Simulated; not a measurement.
Input

```
crystal:
  periodic: [false, false, false]
  atoms:
    - symbol: C
      position_ang: [0.000000, 0.000000, -0.967259]
    - symbol: C
      position_ang: [0.000000, 0.000000, 0.291841]
    - symbol: B
      position_ang: [0.000000, 0.000000, -2.433216]
    - symbol: K
      position_ang: [0.000000, 0.000000, 3.108635]
basis:
  gaussian:
    orbitals: def2-TZVPD
hamiltonian:
  xc: {name: PBE0}
magnetization:
  spin_polarized: true
  initial_magnetization: 1
output: {forces: true, orbitals: {seedname: orbitals}}
total_charge: -1
```

Run with:

```sh
dft run input.yaml --threads 1 --pin off --max-ram 2610MiB --events-out events.jsonl --progress --plain --runs-dir runs
```

Geometry: B3LYP-D3(BJ)/def2-SVPD; the highest occupied orbital lies above zero, a sign that basis and functional describe the outermost electron poorly.

Theory: isolated molecule in a Gaussian basis; Kohn-Sham density functional theory, functional PBE0.

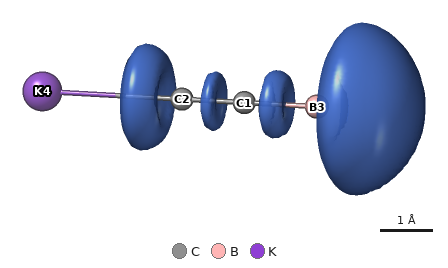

C$_{2}$BK (charge −1, doublet). Isosurface of the electron localisation function at 0.85 (blue), seen from one side. Core shells and regions of very low density are left out.

Question: Identify the bonds, lone pairs and shells in this picture.

Answer: At this value the surface marks out one region between bonded B–C atoms (shared pairs), one region between bonded C–C atoms (shared pairs), one lobe of the valence shell of C pointing towards K and one lobe on B, pointing away from the bonds (non-bonding electrons). Along the contacts the grid gives the following. C–C (1.26 Å): the ELF peaks at about 0.90 between the atoms: a short, multiple covalent bond. C–B (1.47 Å): the ELF peaks at about 0.95 between the atoms: localised, covalent bonding.

Run time: the run behind this (4 atoms in its input) needed 1.8 min (wall time) on one thread of Intel Xeon at 2.5 GHz (Skylake/Cascade Lake). The host was shared, and the program was a development build.
